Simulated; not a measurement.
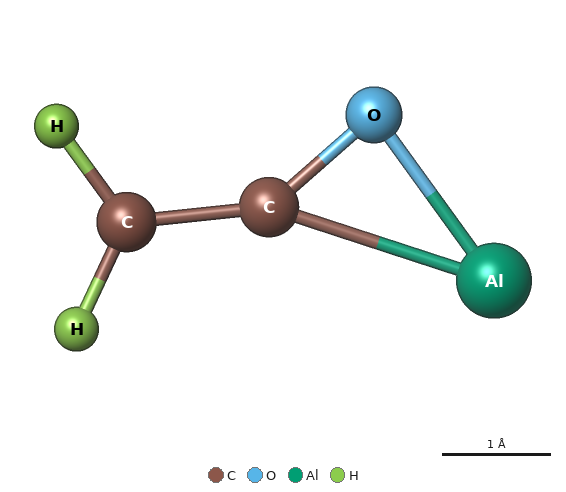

Depth is shown by fading: the farther an atom, the more it takes the colour of the background. Charge 0, doublet. Computed geometry: PBE-D4/def2-SVP optimisation. No frequency run is at hand to confirm it as a minimum. Masses are those of the most abundant isotopes; constants are for the rigid equilibrium geometry.

Q: What kind of rotor is it, and what are its rotational constants in cm⁻¹?

A: An asymmetric top (Cs): A = 0.739, B = 0.135, C = 0.114 cm⁻¹. Ray's parameter κ is −0.93, close to the prolate limit.

Run time: the run behind this (6 atoms in its input) needed 22 s of wall time on 2 threads of Arm Neoverse N1. The host was shared, and the program was a development build.
